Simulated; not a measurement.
# States layer by layer in honeycomb SnS bilayer

The density of states of honeycomb SnS bilayer, projected onto the atoms of each layer (PBEsol-D3(BJ), 12 × 12 k-points in the plane). Symbols along the top name the layers, the dashed line is the valence edge. The brightest or darkest 1 % of values share one colour.

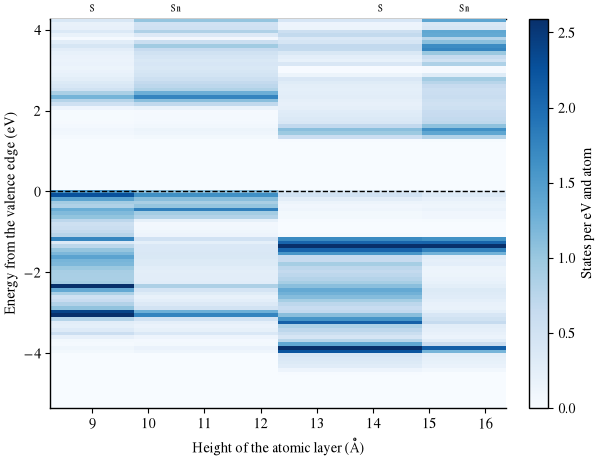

On this mesh of k-points the gap is 1.26 eV, and no layer has states in it. In the top 1 eV of the valence band the S layer at 9.0 Å has the most states per atom (1.08 per eV), in the lowest 1 eV of the conduction band the Sn layer at 15.6 Å (0.77). Only some of the empty bands were computed, so the map stops below the last of them and may lack states near its top. Spin–orbit coupling is left out. Whether such a sheet can be made isn't tested here.

Run time: 13 s on 4 threads of Arm Neoverse V2, shared host (SCF, bands and DOS, PBEsol-D3(BJ), SnS, 4 atoms, k-mesh 12×12×1, cutoff 420 eV).
